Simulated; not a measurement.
# A look at 47SiO₂–30Li₂O–23SrO (mol %) glass

A 47SiO₂–30Li₂O–23SrO (mol %) glass at 2.91 g/cm³. The cell comes from a melt at 4000 K, run with the pair potential of Pedone and co-workers (2006) and cooled to 300 K at 25 K/ps. After that the atoms were relaxed with PBE in the fixed cell. The frame is the periodic cell; solids at its faces reach over the edge.

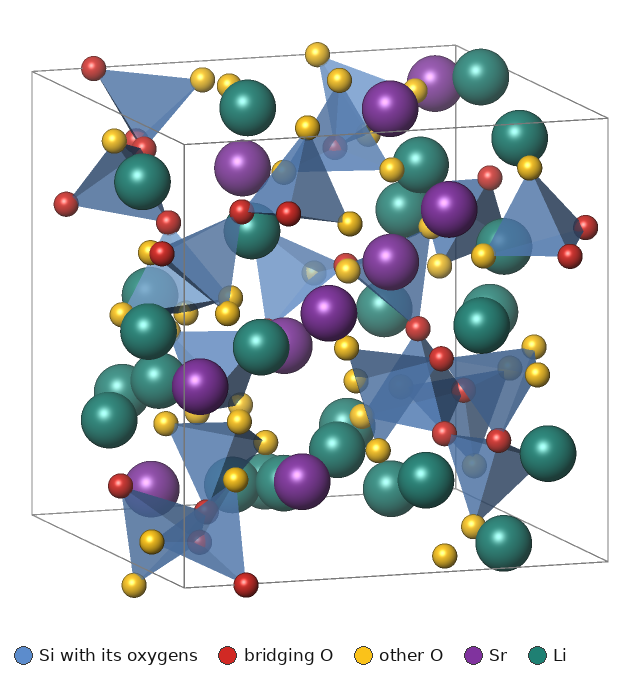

Each solid has a Si atom inside and that atom's oxygens at its corners. 19 of the 63 oxygens (red) bridge: they belong to two or more such atoms. The other 44 (yellow) don't. Neighbouring polyhedra share one corner each, never an edge.

Values given without a source come from calculations.

Measured cost: 5.1 min on 4 threads of Arm Neoverse V2, shared host (relaxation of atoms, PBE, Sr10Li26Si20O63, 119 atoms, k-mesh 1×1×1, cutoff 420 eV).
